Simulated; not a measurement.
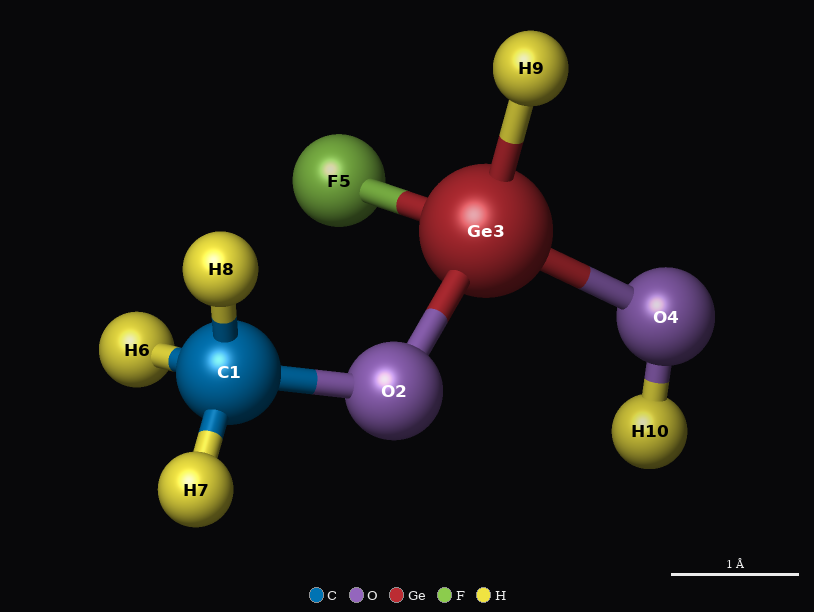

Numbered structure. Computed geometry: PBE0-D4/def2-TZVP optimisation. No frequency run is at hand to confirm it as a minimum.

Give these bond angles: O2–C1–H6, O2–C1–H7, O2–C1–H8, C1–O2–Ge3, O2–Ge3–O4, O2–Ge3–F5, O2–Ge3–H9, O4–Ge3–F5, O4–Ge3–H9, F5–Ge3–H9, Ge3–O4–H10.

```
     angle  degrees
  O2–C1–H6    111.8
  O2–C1–H7    107.5
  O2–C1–H8    111.8
 C1–O2–Ge3    120.6
 O2–Ge3–O4    107.0
 O2–Ge3–F5    105.8
 O2–Ge3–H9    116.4
 O4–Ge3–F5    109.8
 O4–Ge3–H9    110.2
 F5–Ge3–H9    107.5
Ge3–O4–H10    112.6
```

Timing: the PBE0-D4/def2-TZVP relaxation behind this (10 atoms in its input) took 18 s (wall time) on one NVIDIA H100 GPU, with 2 threads of AMD EPYC 7R13. The host and GPU were shared, and the program was a development build.
